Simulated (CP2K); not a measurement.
# H2 (hydrogen): HF/3-21G

Aim: the vertical singlet–triplet gap of H2 (hydrogen) at HF/3-21G, from 2 runs. 

The calculation is run with CP2K 2026.2.

7 further runs of the same task are left out: 4 that didn't finish, 3 set aside as unsound or not needed.

## Step 1: The system as given

The species is H2 (2 atoms), meant as a singlet with charge 0. As SMILES, `[H][H]`. Geometry: relaxed at PBE0-D4/def2-TZVP.

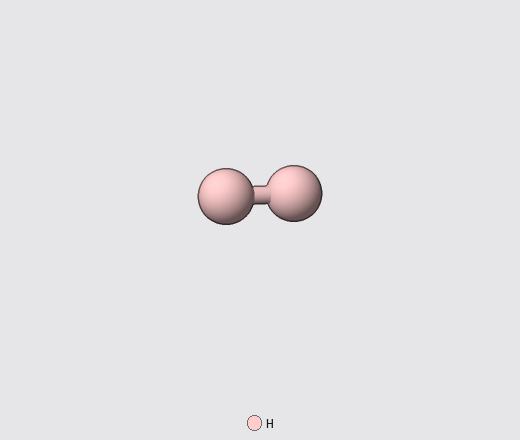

Viewed from a chosen angle; hydrogen pink.

## Step 2: A single-point energy at HF/3-21G

Input file run.inp:

```
&GLOBAL
 PROJECT_NAME run
 RUN_TYPE ENERGY
 PRINT_LEVEL MEDIUM
&END GLOBAL

&FORCE_EVAL
 METHOD Quickstep
 &DFT
  BASIS_SET_FILE_NAME ./3_21g.basis
  POTENTIAL_FILE_NAME POTENTIAL
  CHARGE 0
  MULTIPLICITY 1
  &QS
   METHOD GAPW
   EPS_DEFAULT 1.0E-10
  &END QS
  &MGRID
   CUTOFF 280
   REL_CUTOFF 50
   NGRIDS 4
  &END MGRID
  &POISSON
   PERIODIC NONE
   POISSON_SOLVER WAVELET
  &END POISSON
  &SCF
   SCF_GUESS ATOMIC
   EPS_SCF 1.0E-07
   MAX_SCF 150
   ADDED_MOS 5
   &DIAGONALIZATION
    ALGORITHM STANDARD
   &END DIAGONALIZATION
   &MIXING
    METHOD DIRECT_P_MIXING
    ALPHA 0.4
   &END MIXING
  &END SCF
  &XC
   &XC_FUNCTIONAL NONE
   &END XC_FUNCTIONAL
   &HF
    FRACTION 1
    &SCREENING
     EPS_SCHWARZ 1.0E-10
     SCREEN_ON_INITIAL_P F
    &END SCREENING
    &INTERACTION_POTENTIAL
     POTENTIAL_TYPE COULOMB
    &END INTERACTION_POTENTIAL
    &MEMORY
     MAX_MEMORY 1050
    &END MEMORY
   &END HF
  &END XC
  &PRINT
   &MOMENTS
    PERIODIC F
    REFERENCE COM
    MAX_MOMENT 1
   &END MOMENTS
   &MO ON
    ENERGIES T
    OCCUPATION_NUMBERS T
    NDIGITS 6
    &EACH
     QS_SCF 0
    &END EACH
    ADD_LAST NUMERIC
   &END MO
   &LOWDIN ON
   &END LOWDIN
   &HIRSHFELD OFF
   &END HIRSHFELD
   &MO_MOLDEN ON
    NDIGITS 8
   &END MO_MOLDEN
  &END PRINT
 &END DFT
 &SUBSYS
  &CELL
   ABC [angstrom] 10.6 10.6 10.6
   PERIODIC NONE
  &END CELL
  &COORD
   H      5.619300     5.200800     5.465500
   H      4.980700     5.399200     5.134500
  &END COORD
  &KIND H
   BASIS_SET 3-21G
   POTENTIAL ALL
   LEBEDEV_GRID 194
   RADIAL_GRID 100
  &END KIND
 &END SUBSYS
&END FORCE_EVAL
```

On the command line:

```sh
OMP_NUM_THREADS=1 cp2k.psmp -i run.inp -o run.out
```

The log of the run:

```text
CP2K| version string:                                       CP2K version 2026.2
[...]
 GLOBAL| Method name                                                        CP2K
[...]
 GLOBAL| Run type                                                         ENERGY
[...]
 *** WARNING in qs_environment.F:2210 :: More added MOs requested than     ***
 *** available. The full set of unoccupied MOs will be used. Use           ***
 *** 'ADDED_MOS -1' to always use all available MOs and to get rid of this ***
[...]
 DFT| Spin restricted Kohn-Sham (RKS) calculation                            RKS
 DFT| Multiplicity                                                             1
[...]
 DFT| Charge                                                                   0
[...]
 QS| Method:                                                                GAPW
[...]
 QS| Density cutoff [a.u.]:                                                140.0
[...]
 QS| Relative density cutoff [a.u.]:                                        25.0
[...]
                             - Atoms:                                          2
[...]
                             - Spherical basis functions:                      4
[...]
 Number of electrons:                                                          2
[...]
     1 P_Mix/Diag. 0.40E+00    0.9     0.36333172        -0.8501083990 -8.50E-01
[...]
    10 DIIS/Diag.  0.17E-08    0.5     4.8273E-10        -1.1228684192 -8.95E-11
  *** SCF run converged in    10 steps ***
[...]
  Overlap energy of the core charge distribution:               0.00000043911867
  Self energy of the core charge distribution:                 -2.82094791773878
  Core Hamiltonian energy:                                      0.96578326497825
  Hartree energy:                                               1.38288273511786
  Exchange-correlation energy:                                  0.00000000000000
  Hartree-Fock Exchange energy:                                -0.65058694064414
[...]
                     Mulliken Population Analysis
 #  Atom  Element  Kind  Atomic population                           Net charge
       1     H        1          1.000000                              0.000000
       2     H        1          1.000000                             -0.000000
 # Total charge                              2.000000                  0.000000
[...]
  Dipole moment [Debye]
    X=  0.7016103E-11 Y= -0.2179745E-11 Z=  0.3636660E-11  Total=      0.0000000
 ENERGY| Total FORCE_EVAL ( QS ) energy [hartree]             -1.122868419168134
[...]
```

Wall time 7.8 s (1 thread of Intel Xeon Platinum 8488C (Sapphire Rapids), shared host); peak memory 0.62 GiB.

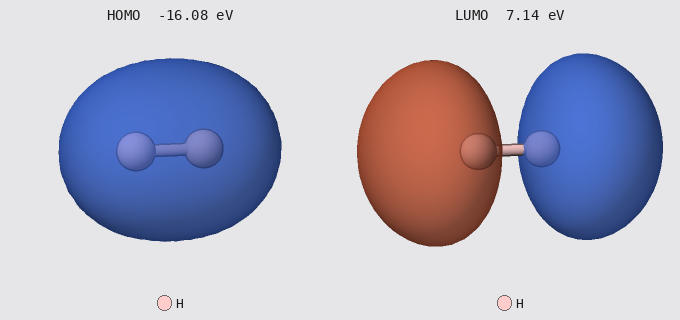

Frontier orbitals of this run, surfaces at ±0.2 Å^-3/2.

## Step 3: The triplet

Input file molecule.inp:

```
&GLOBAL
   PROJECT molecule
   RUN_TYPE ENERGY
   PRINT_LEVEL MEDIUM
&END

&FORCE_EVAL
   METHOD Quickstep
   &DFT
      BASIS_SET_FILE_NAME ./3_21g.basis
      POTENTIAL_FILE_NAME POTENTIAL
      MULTIPLICITY 3
      LSD T
      &QS
         METHOD GAPW
         EPS_DEFAULT 1.0E-10
      &END
      &MGRID
         CUTOFF 280
         REL_CUTOFF 50
         NGRIDS 4
      &END
      &POISSON
         PERIODIC NONE
         POISSON_SOLVER WAVELET
      &END
      &SCF
         SCF_GUESS ATOMIC
         EPS_SCF 1.0E-06
         MAX_SCF 30
         &OT
            MINIMIZER DIIS
            PRECONDITIONER FULL_ALL
         &END
         &OUTER_SCF
            EPS_SCF 1.0E-06
            MAX_SCF 8
         &END
      &END
      &XC
         &XC_FUNCTIONAL NONE
         &END
         &HF
            FRACTION 1
            &SCREENING
               EPS_SCHWARZ 1.0E-10
            &END
            &MEMORY
               MAX_MEMORY 1050
            &END
         &END
      &END
      &PRINT
         &MOMENTS
            PERIODIC F
            REFERENCE COM
            MAX_MOMENT 1
         &END
         &MO_CUBES
            NLUMO 1
            NHOMO -1
            WRITE_CUBE F
         &END
         &LOWDIN ON
         &END
         &HIRSHFELD OFF
         &END
      &END
   &END
   &SUBSYS
      &CELL
         ABC 10.6 10.6 10.6
         PERIODIC NONE
      &END
      &COORD
         H      0.319300    -0.099200     0.165500
         H     -0.319300     0.099200    -0.165500
      &END
      &TOPOLOGY
         &CENTER_COORDINATES
         &END
      &END
      &KIND H
         BASIS_SET 3-21G
         POTENTIAL ALL
         LEBEDEV_GRID 194
         RADIAL_GRID 100
      &END
   &END
&END
```

On the command line:

```sh
OMP_NUM_THREADS=1 cp2k.psmp -i molecule.inp -o molecule.out
```

The log of the run:

```text
CP2K| version string:                                       CP2K version 2026.2
[...]
 GLOBAL| Method name                                                        CP2K
[...]
 GLOBAL| Run type                                                         ENERGY
[...]
 DFT| Spin unrestricted (spin-polarized) Kohn-Sham calculation               UKS
 DFT| Multiplicity                                                             3
[...]
 DFT| Charge                                                                   0
[...]
 QS| Method:                                                                GAPW
[...]
 QS| Density cutoff [a.u.]:                                                140.0
[...]
 QS| Relative density cutoff [a.u.]:                                        25.0
[...]
                             - Atoms:                                          2
[...]
                             - Spherical basis functions:                      4
[...]
 Number of electrons:                                                          2
[...]
     1 OT DIIS     0.15E+00    0.9     0.19114989        -0.6505675599 -6.51E-01
[...]
    15 OT DIIS     0.15E+00    0.7     0.00000028        -0.7514162738 -2.91E-12
  *** SCF run converged in    15 steps ***
[...]
  Overlap energy of the core charge distribution:               0.00000043911867
  Self energy of the core charge distribution:                 -2.82094791773878
  Core Hamiltonian energy:                                      1.17983247023511
  Hartree energy:                                               1.57613807092132
  Exchange-correlation energy:                                  0.00000000000000
  Hartree-Fock Exchange energy:                                -0.68643933632465
[...]
                     Mulliken Population Analysis
 #  Atom  Element  Kind  Atomic population (alpha,beta) Net charge  Spin moment
       1     H        1         1.000000     0.000000     0.000000     1.000000
       2     H        1         1.000000     0.000000     0.000000     1.000000
 # Total charge and spin        2.000000     0.000000     0.000000     2.000000
[...]
  Dipole moment [Debye]
    X= -0.2517139E-12 Y=  0.7816677E-13 Z= -0.1303720E-12  Total=      0.0000000
[...]
 HOMO - LUMO gap [eV] :   -2.147369
 ENERGY| Total FORCE_EVAL ( QS ) energy [hartree]             -0.751416273788334
[...]
```

Wall time 12 s (1 thread of Intel Xeon Platinum 8488C (Sapphire Rapids), shared host); peak memory 0.65 GiB.

## Step 4: Summary of results

Level: HF/3-21G.

| quantity | value |
| --- | --- |
| singlet: total energy | -1.12287 Eh |
| singlet: dipole moment | 0.00 D |
| singlet: HOMO energy | -16.08 eV |
| singlet: LUMO energy | 7.14 eV |
| singlet: HOMO–LUMO gap | 23.21 eV |
| triplet: total energy | -0.75142 Eh |
| triplet: dipole moment | 0.00 D |
| triplet: HOMO energy (highest over α and β) | -5.47 eV |
| triplet: ⟨S²⟩ | 2.000 |
| vertical energy of the triplet above the singlet | 10.108 eV |

At this shape the triplet lies 10.11 eV (975 kJ/mol) above the singlet.
